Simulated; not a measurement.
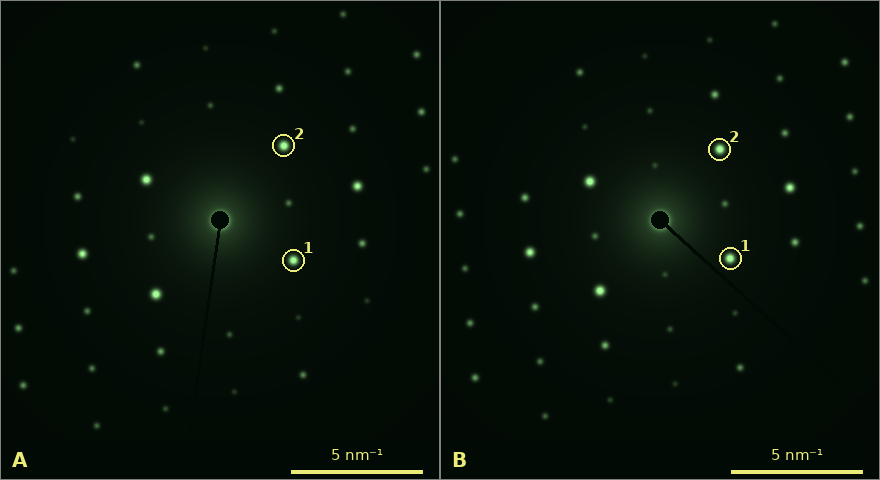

Kinematic electron diffraction patterns (200 kV, B = 0.5 Å², same scale) along [101] of the run's own cell, for the start and the end of one relaxation of La2I with DFT, PAW plane waves, pbe. k mesh 7×7×7. The start is a generated model structure, and the relaxation ends in the nearest stationary point of its symmetry, not necessarily the ground state. Spot 1 is -1 1 1 and spot 2 is -1 -1 1 in both.

Start structure:

```
CELL_PARAMETERS angstrom
0.00000 4.89449 0.00000
4.89449 0.00000 0.00000
2.44725 2.44725 -9.56800
ATOMIC_POSITIONS crystal
I 0.13770 0.13770 0.72460
I 0.86230 0.86230 0.27540
La 0.50000 0.00000 0.00000
La 0.00000 0.50000 0.00000
La 0.32030 0.32030 0.35940
La 0.67970 0.67970 0.64060
```

Question: Which pattern belongs to the start structure, and which to the relaxed one?

Answer: B is the start: its cell gives d(1) = 3.255 Å, d(2) = 2.804 Å and an angle of 78.5°. A is the relaxed structure, with d(1) = 3.100 Å (-4.8 %), d(2) = 2.654 Å (-5.4 %) and 78.0°.

Question: Summarise the relaxation behind the change.

Answer: The volume changed by -15.1 % to 32.43 Å³ an atom; with the mean shift removed, the atoms moved by up to 0.09 Å relative to the cell; the space group stayed I4/mmm (No. 139); the free energy fell by 93 meV an atom. Relaxed cell: a = 4.677 Å, b = 4.677 Å, c = 9.490 Å, α = 75.73°, β = 75.73°, γ = 90.00°.

Run time: the run behind this (6 atoms in its input) took 2.4 min of wall time on 2 threads (processor not recorded). The command was `dft run input.yaml --threads 2 --pin off --max-ram 3584MiB --backend cpu --events-out ev --progress --plain --runs-dir out`. The program was a development build.
